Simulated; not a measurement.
FGeH3···NH3···H2O

The calculation's input:

```
crystal:
  periodic: [false, false, false]
  atoms:
    - { symbol: Ge, position_ang: [-0.9407, -0.1428, -1.283] }
    - { symbol: F, position_ang: [0.6964, -1.3094, -0.641] }
    - { symbol: H, position_ang: [0.0398, 0.181, -2.3653] }
    - { symbol: H, position_ang: [-2.1187, 0.8544, -1.4894] }
    - { symbol: H, position_ang: [-1.5927, -1.4721, -1.0851] }
    - { symbol: H, position_ang: [0.5682, 0.2115, 1.258] }
    - { symbol: "N", position_ang: [-0.3484, 0.9199, 0.5832] }
    - { symbol: H, position_ang: [1.1239, -1.1808, 0.4753] }
    - { symbol: O, position_ang: [1.4293, -0.6682, 1.598] }
    - { symbol: H, position_ang: [0.0181, 1.8299, 0.3339] }
    - { symbol: H, position_ang: [-1.1706, 1.0584, 1.1555] }
    - { symbol: H, position_ang: [2.2954, -0.2818, 1.4599] }
basis:
  gaussian: { orbitals: def2-SVP }
hamiltonian:
  xc: pbe
  dispersion: d4
relax:
  f_tol: 0.15
  max_steps: 25
  restrain:
    - { distance: [0, 6], at: 3.21, k: 30.0 }
    - { distance: [5, 8], at: 2.27, k: 30.0 }
    - { distance: [7, 1], at: 2.18, k: 30.0 }
    - { distance: [0, 1], at: 1.77, k: 30.0 }
    - { distance: [5, 6], at: 1.02, k: 30.0 }
    - { distance: [7, 8], at: 0.97, k: 30.0 }
output:
  orbitals: {}
```

Run with:

```sh
dft run input.yaml --threads 2 --pin off --max-ram 3072MiB --backend cpu --events-out ev --progress --plain --runs-dir out
```

The fields are those of the run's last geometry, not of the input's.

All numbers below come from RKS PBE-D4/def2-SVP.

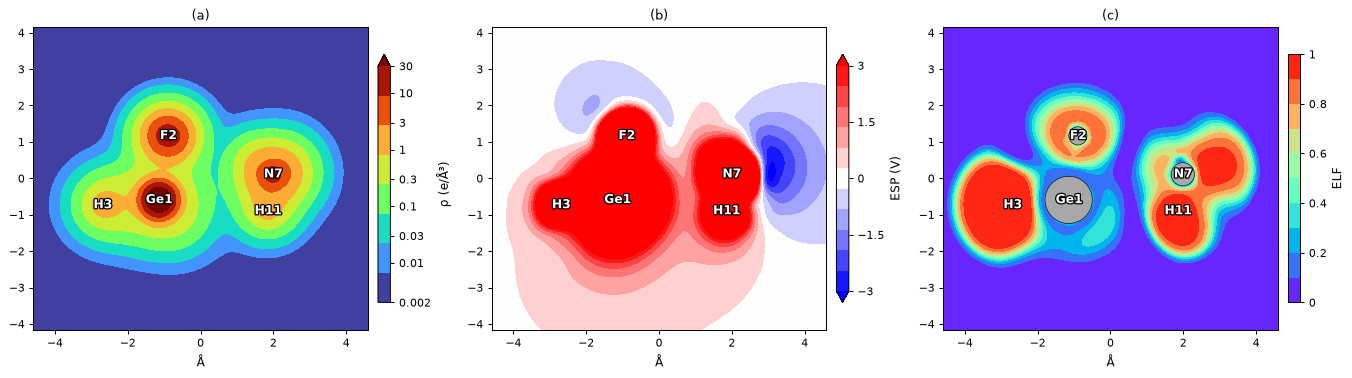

Figure 1. (a) electron density; (b) molecular electrostatic potential; (c) electron localisation function on the plane of atoms F2, Ge1 and H3. Grey discs cover the atomic cores in the ELF map.

What do the fields say about this system?

Answer. The section cuts through Ge, F, H and N sites.
Ge1···N7 (3.21 Å): the density falls to about 0.07 e/Å³ on the way; the ELF dips to about 0.05 between them.
Ge–F (1.78 Å): ρ is about 0.84 e/Å³ halfway; the ELF peaks at about 0.80 in the valence shell of F, 0.6 Å from its nucleus, and is about 0.25 at the midpoint.
N–H (1.03 Å): ρ at the midpoint is about 2.7 e/Å³; the ELF climbs to about 1 towards the hydrogen, as it does in any bond to H (a covalent bond by its length).
Ge–H (1.55 Å): ρ at the midpoint is about 1 e/Å³; the ELF climbs to about 1 towards the hydrogen.
The ELF also peaks beside N7 and F2, away from the bonds: lone-pair regions.
Outside the dense part of the complex the potential is most negative (−3.0 V) near N7.

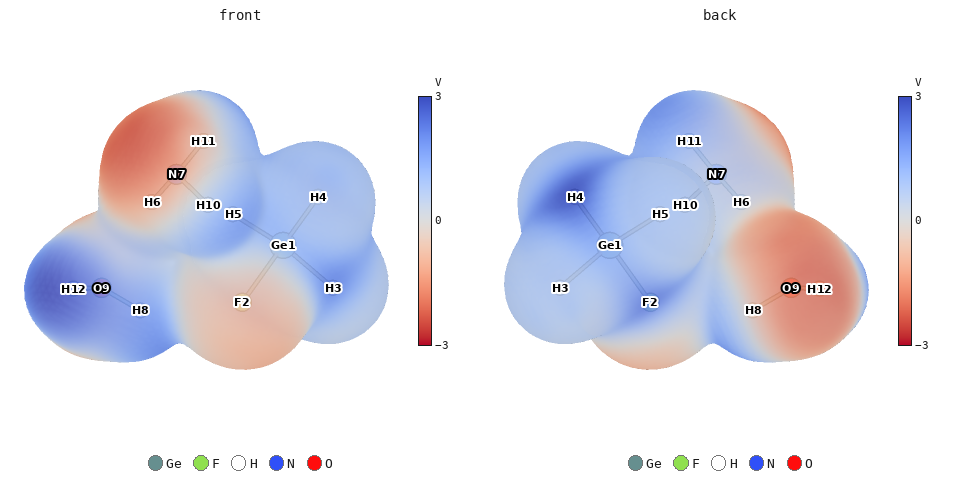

Figure 2. The molecular electrostatic potential painted on the density surface at 0.004 e/bohr³, seen from the front and from behind; the colour scale runs from red (negative) to blue (positive).

Where is the surface potential most negative and most positive?

Answer. The most negative region (about −2.2 V) lies over N7, the most positive (about +2.7 V) over Ge1 and H12. N7 is a likely acceptor of a hydrogen bond.

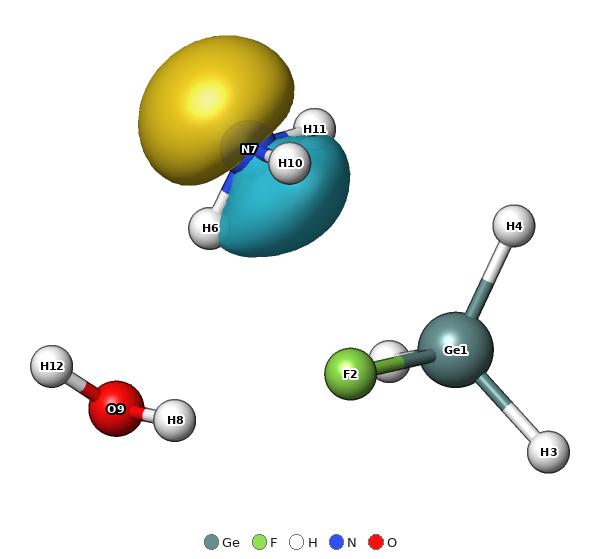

Figure 3. The HOMO at ±0.2 Å⁻³ᐟ² (yellow and cyan are the two phases), seen across its widest extent.

What is the character of this orbital?

Answer. By Hirshfeld shares it lies mainly on N7 (about 80 %); largely a lone pair of N7. Its energy is −5.57 eV.

Cost: the PBE-D4/def2-SVP relaxation behind this (12 atoms in its input) took 36 s of wall time on 2 threads of Intel Xeon Platinum 8488C (Sapphire Rapids), with a peak memory of 0.17 GiB. The host was shared, and the program was a development build.
